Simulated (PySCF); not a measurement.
# CH₅N₃Si: what the fields show

```xyz
10

N    -0.5391    2.9356   -0.1423
C    -0.3225    1.8314    0.0723
Si    0.0919    0.0379    0.4439
N    -1.2887   -0.7965   -0.1489
N     1.4196   -0.6208   -0.4244
H     0.4517   -0.0265    1.8629
H    -2.2065   -0.4661    0.0990
H    -1.2711   -1.8030   -0.1596
H     1.3225   -0.7814   -1.4140
H     2.3509   -0.3061   -0.2114
```

Geometry: GFN2-xTB.

Theory: PBE0/pcSseg-1, SCF density, gas phase, non-relativistic (PySCF).

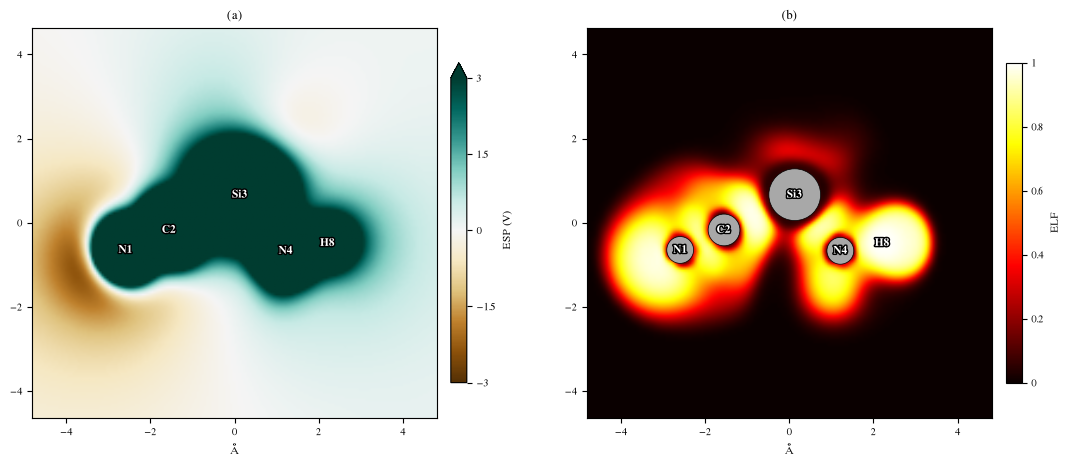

Figure 1. (a) molecular electrostatic potential; (b) ELF on the plane of atoms C2, Si3 and N4. Grey discs cover the atomic cores in the ELF map.

What do the fields say about this system?

Answer.
- Atoms in the plane: N, C, Si and H.
- C–N (1.15 Å): the ELF peaks at about 0.85 between the atoms (a multiple bond).
- Si–N (1.72 Å): the ELF peaks at about 0.90 between the atoms: a shared but strongly polarised pair.
- C–Si (1.88 Å): the ELF peaks at about 1 between the atoms: a shared electron pair.
- N–H (1.01 Å): the ELF climbs to about 1 towards the hydrogen, as it does in any bond to H (an ordinary covalent bond to hydrogen).
- The ELF also peaks beside N1, away from the bonds: lone-pair regions.
- In this plane, outside the dense part of the molecule, the potential is most negative (−2.3 V) near N1.

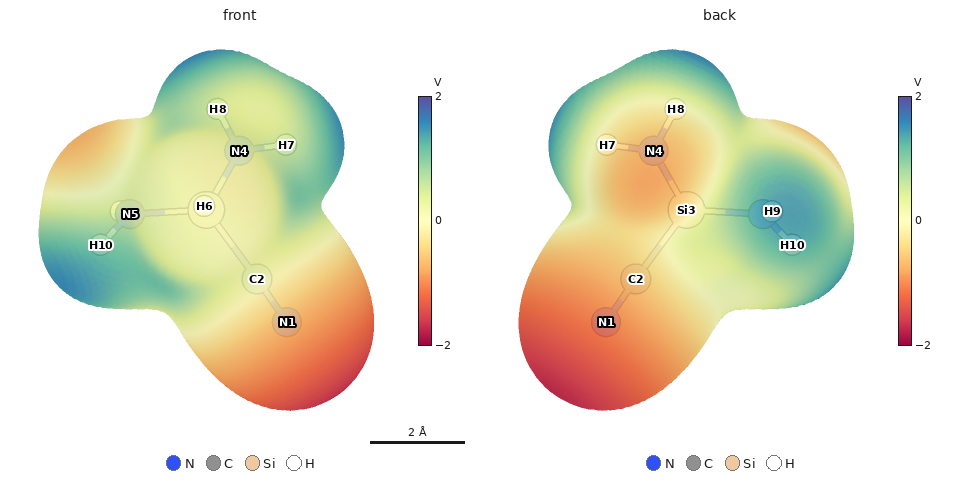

Figure 2. The molecular electrostatic potential painted on the density surface at 0.001 e/bohr³, seen from the front and from behind; red is negative and blue positive.

Describe the electrostatic potential map.

Answer. The most negative region (about −1.7 V) lies over N1, the most positive (about +1.6 V) over H7, H8 and H10. N1 is a likely acceptor of a hydrogen bond.

How polar is the molecule by this calculation?

Answer. Its dipole moment is 3.93 D.

Cost: the PBE0/pcSseg-1 NMR shielding run behind this (10 atoms in its input) took 12 s of wall time on one thread of Arm Neoverse V1, with a peak memory of 0.51 GiB. The host was shared, so the time is rough.
